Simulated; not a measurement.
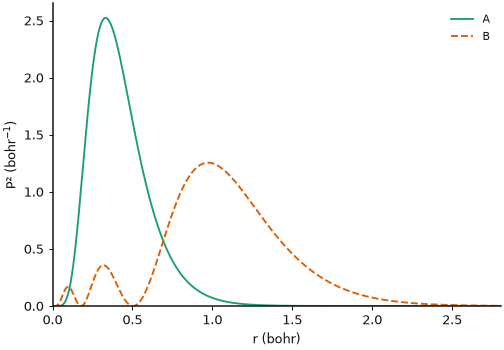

System: Po⁹⁺ (Z = 84, 75 electrons), configuration [Xe] 4f14 5d7 (5d3/2: 4, 5d5/2: 3). Level of theory: Dirac Kohn-Sham, PBE, spin-unpolarised, spherical densities, finite nucleus. Computed with the in-house radial solver.

The plot shows the radial probability densities P² (large components) of 4f5/2 and 5d5/2.

Q: Which curve belongs to which orbital?

Answer: A is 4f5/2; B is 5d5/2. 4f5/2: outer maximum at 0.332 bohr, ⟨r⟩ = 0.424 bohr, 0 nodes, eigenvalue −312.2 eV; 5d5/2: outer maximum at 0.973 bohr, ⟨r⟩ = 1.08 bohr, 2 nodes, eigenvalue −157.1 eV.

Timing: the run behind this took 0.19 s of wall time on one thread (processor not recorded).
